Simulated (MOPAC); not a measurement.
CH₅AlNO: single-point calculation

CH₅AlNO, multiplicity 2, computed with PM3, ROHF (MOPAC 23.2.5).

The geometry was optimised with PM3.

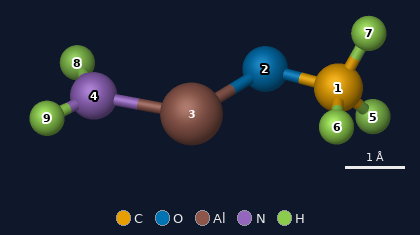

Fig. 1: The structure as given in the input (ball-and-stick view, seen at a tilt; atoms are numbered from 1 in the order of the input). Sticks mark near contacts. Bond lengths as drawn: Al–N 1.77 Å, Al–O 1.75 Å, C–H 1.10 Å, C–O 1.38 Å and H–N 0.99 Å.

The input (mol.mop):
```
CHARGE=0 DOUBLET 1SCF RHF PM3 THREADS=1 AUX(PRECISION=6)
CH5AlNO

C      0.979159 1     1.332046 1    -0.623636 1
O     -0.064015 1     0.428071 1    -0.581465 1
Al     0.095484 1    -0.625922 1     0.801410 1
N     -1.164275 1    -1.850509 1     1.008214 1
H      1.514358 1     1.212010 1    -1.575963 1
H      1.701543 1     1.219486 1     0.201017 1
H      0.567896 1     2.350674 1    -0.591488 1
H     -1.946096 1    -1.989442 1     0.412900 1
H     -1.177581 1    -2.504023 1     1.756745 1
```

Run on 1 thread of Arm Neoverse N1, 54 GiB of memory available, shared host.

Run as:
```bash
mopac mol.mop
```

Output:
```
MOPAC v23.2.5
PM3 CALCULATION RESULTS

 *  PM3        - The PM3 Hamiltonian to be used
 *  DOUBLET    - SPIN STATE DEFINED AS A DOUBLET
 *  RHF        - RESTRICTED HARTREE-FOCK CALCULATION
 *
 *
 *
 *                 CHARGE ON SYSTEM = 0
 *
 *
 *
 *  1SCF       - DO 1 SCF AND THEN STOP
 *  THREADS=1  - MULTI-THREADING NOT USED
 *  AUX        - OUTPUT AUXILIARY INFORMATION
CHARGE=0 DOUBLET 1SCF RHF PM3 THREADS=1 AUX(PRECISION=6)
 CH5AlNO

   ATOM   CHEMICAL          X               Y               Z
  NUMBER   SYMBOL      (ANGSTROMS)     (ANGSTROMS)     (ANGSTROMS)

     1       C          0.97915900  *   1.33204600  *  -0.62363600  *
     2       O         -0.06401500  *   0.42807100  *  -0.58146500  *
     3      Al          0.09548400  *  -0.62592200  *   0.80141000  *
     4       N         -1.16427500  *  -1.85050900  *   1.00821400  *
     5       H          1.51435800  *   1.21201000  *  -1.57596300  *
     6       H          1.70154300  *   1.21948600  *   0.20101700  *
     7       H          0.56789600  *   2.35067400  *  -0.59148800  *
     8       H         -1.94609600  *  -1.98944200  *   0.41290000  *
     9       H         -1.17758100  *  -2.50402300  *   1.75674500  *

          CARTESIAN COORDINATES

    NO.       ATOM           X           Y           Z

     1         C          0.9792      1.3320     -0.6236
     2         O         -0.0640      0.4281     -0.5815
     3        Al          0.0955     -0.6259      0.8014
     4         N         -1.1643     -1.8505      1.0082
     5         H          1.5144      1.2120     -1.5760
     6         H          1.7015      1.2195      0.2010
     7         H          0.5679      2.3507     -0.5915
     8         H         -1.9461     -1.9894      0.4129
     9         H         -1.1776     -2.5040      1.7567

           Empirical Formula: C H5 N O Al  =     9 atoms

      MOLECULAR POINT GROUP   :   Cs

 DOUBLET STATE CALCULATION

      THERE ARE   11 DOUBLY FILLED LEVELS

      RHF CALCULATION, NO. OF DOUBLY OCCUPIED LEVELS = 11

                       NO. OF SINGLY OCCUPIED LEVELS =    1

 -------------------------------------------------------------------------------
 CHARGE=0 DOUBLET 1SCF RHF PM3 THREADS=1 AUX(PRECISION=6)
 CH5AlNO

     1SCF WAS SPECIFIED, SO BFGS WAS NOT USED
     SCF FIELD WAS ACHIEVED

                              PM3 CALCULATION

          FINAL HEAT OF FORMATION =        -77.40199 KCAL/MOL =    -323.84991 KJ/MOL

          COSMO AREA              =        114.22 SQUARE ANGSTROMS
          COSMO VOLUME            =        100.32 CUBIC ANGSTROMS

          IONIZATION POTENTIAL    =          8.780158 EV          STATE:   1 DOUBLET A'
          HOMO (SOMO) LUMO (EV)   =       -9.482 ( -4.716) -1.526
          NO. OF FILLED LEVELS    =         11
          AND NO. OF OPEN LEVELS  =          1
          MOLECULAR WEIGHT        =         74.0381         POINT GROUP:  Cs

          MOLECULAR DIMENSIONS (Angstroms)

            Atom       Atom       Distance
            H     9    H     5     5.67119
            H     8    H     6     2.82436
            H     7    H     5     1.71122

          SCF CALCULATIONS        =          1

          WALL-CLOCK TIME         =      0.016 SECONDS
          COMPUTATION TIME        =      0.014 SECONDS

   ATOM   CHEMICAL          X               Y               Z
  NUMBER   SYMBOL      (ANGSTROMS)     (ANGSTROMS)     (ANGSTROMS)

     1       C          0.97915900  *   1.33204600  *  -0.62363600  *
     2       O         -0.06401500  *   0.42807100  *  -0.58146500  *
     3      Al          0.09548400  *  -0.62592200  *   0.80141000  *
     4       N         -1.16427500  *  -1.85050900  *   1.00821400  *
     5       H          1.51435800  *   1.21201000  *  -1.57596300  *
     6       H          1.70154300  *   1.21948600  *   0.20101700  *
     7       H          0.56789600  *   2.35067400  *  -0.59148800  *
     8       H         -1.94609600  *  -1.98944200  *   0.41290000  *
     9       H         -1.17758100  *  -2.50402300  *   1.75674500  *

                             CARTESIAN COORDINATES

   1    C        0.979159000     1.332046000    -0.623636000
   2    O       -0.064015000     0.428071000    -0.581465000
   3   Al        0.095484000    -0.625922000     0.801410000
   4    N       -1.164275000    -1.850509000     1.008214000
   5    H        1.514358000     1.212010000    -1.575963000
   6    H        1.701543000     1.219486000     0.201017000
   7    H        0.567896000     2.350674000    -0.591488000
   8    H       -1.946096000    -1.989442000     0.412900000
   9    H       -1.177581000    -2.504023000     1.756745000

           Empirical Formula: C H5 N O Al  =     9 atoms

      MOLECULAR POINT GROUP   :   Cs

                  EIGENVALUES
 -36.75280 -28.05938 -25.64305 -16.29151 -15.59204 -15.19720 -15.10048 -13.50835
 -10.87034 -10.84885  -9.48173  -4.71623  -1.52607   0.27934   3.06822   4.03649
   4.45645   4.78151   4.85321   5.01331   5.97354

              NET ATOMIC CHARGES AND DIPOLE CONTRIBUTIONS

  ATOM NO.   TYPE          CHARGE      No. of ELECS.   s-Pop       p-Pop
    1          C           0.099780        3.9002     1.11689     2.78333
    2          O          -0.443436        6.4434     1.81962     4.62382
    3         Al           0.322057        2.6779     0.39367     2.28427
    4          N          -0.077221        5.0772     1.38488     3.69234
    5          H           0.012997        0.9870     0.98700
    6          H          -0.007249        1.0072     1.00725
    7          H           0.012882        0.9871     0.98712
    8          H           0.057883        0.9421     0.94212
    9          H           0.022308        0.9777     0.97769
 DIPOLE           X         Y         Z       TOTAL
 POINT-CHG.     0.588    -1.198     1.966     2.377
 HYBRID        -0.522    -0.399    -0.041     0.658
 SUM            0.067    -1.597     1.926     2.503

          ATOMIC ORBITAL ELECTRON POPULATIONS

     Atom    s        px        py        pz
    1  C   1.11689   0.89560   0.92502   0.96271
    2  O   1.81962   1.44324   1.48779   1.69279
    3 Al   0.39367   0.90786   0.60770   0.76872
    4  N   1.38488   1.23393   1.29121   1.16720
    5  H   0.98700
    6  H   1.00725
    7  H   0.98712
    8  H   0.94212
    9  H   0.97769

 *                    *
 * JOB ENDED NORMALLY *
 *                    *

 TOTAL JOB TIME:             0.02 SECONDS

 == MOPAC DONE ==
```

Results in brief:

| quantity | value |
| --- | --- |
| outcome | converged |
| heat of formation | −77.40 kcal/mol |
| basis functions | 21 |
| dipole moment | 2.50 D |
| peak memory | 0.073 GiB |

Remarks:

MOPAC's energies along a path are heats of formation.
